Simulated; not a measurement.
# The network of 56SiO₂–26Al₂O₃–18BaO (mol %) glass

A 56SiO₂–26Al₂O₃–18BaO (mol %) glass at 3.16 g/cm³. 114 atoms were melted at 4000 K with the pair potential of Pedone and co-workers (2006) and cooled to 300 K at 20 K/ps. After that the atoms were relaxed with LDA in the fixed cell. At this density LDA finds a pressure of −2.0 GPa: the cell would rather shrink.

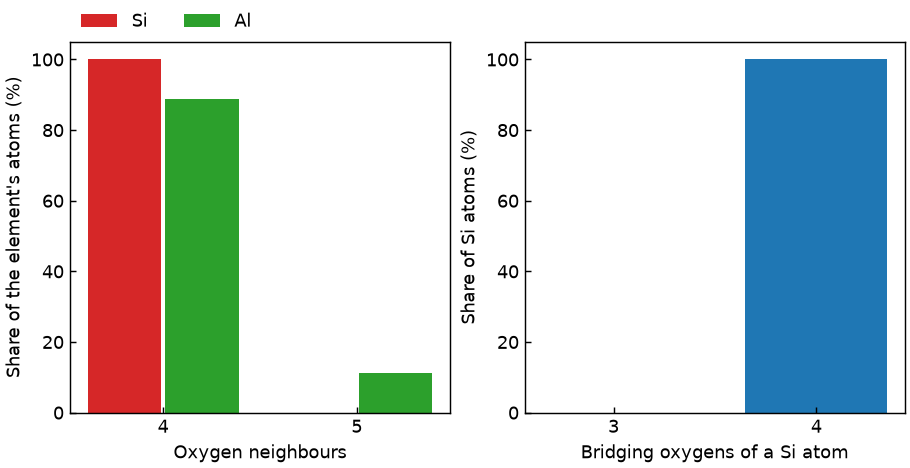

All 19 Si atoms have four oxygen neighbours. Of the 18 Al atoms 16 have four oxygen neighbours and 2 have five. Bonds to Ba aren't counted here. An oxygen bridges where it is bound to two or more Si or Al atoms: all 71 oxygens do. On average a Si atom has 4.00 bridging oxygens. Of the 83 pairs of neighbouring units (each a Si or Al atom with its oxygens), 79 share a corner and 4 an edge.

Values given without a source come from calculations.

The run (relaxation of atoms, LDA, Ba6Al18Si19O71, 114 atoms, k-mesh 1×1×1, cutoff 420 eV) took 2.9 min on 4 threads of Arm Neoverse V1, shared host.
